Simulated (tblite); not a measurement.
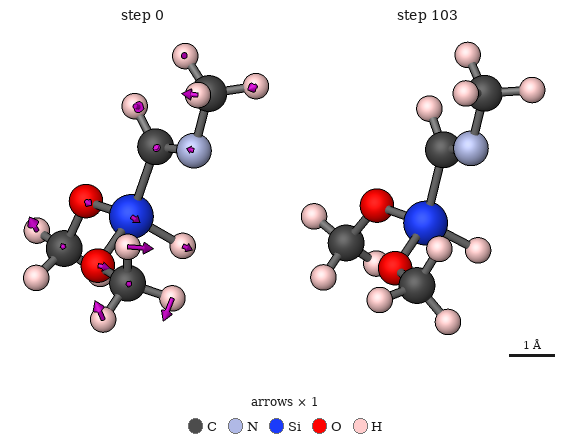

The structure of C4H11NO2Si before (left) and after (right) a relaxation, at one scale. The purple arrows give the displacements, at their true length.

The picture is a ball-and-stick view, seen from a free direction.

These are results of GFN2-xTB geometry optimisation, gas phase (tblite 0.8.0), not measurements. 

Describe what moved and what it gained.

Answer. An H atom moves most after the best rigid fit: 0.63 Å. Largest moves by element: H 0.63 Å, O 0.29 Å, Si 0.26 Å, C 0.21 Å, N 0.19 Å. Some distances before and after: O–Si 1.672 → 1.615 Å, C–N 1.477 → 1.431 Å, C–N 1.285 → 1.260 Å, C–Si 1.910 → 1.886 Å. Among the angles between lasting bonds that change: Si–O–C 118.2° → 128.2°, Si–O–C 117.8° → 127.2°, C–Si–O 111.8° → 102.7°. Among other motions, groups turn about C–O by about 35°. After 103 geometry steps the energy has fallen by 8.61 kcal/mol. The run took 0.84 s on 1 thread of Arm Neoverse V1, on a shared host.
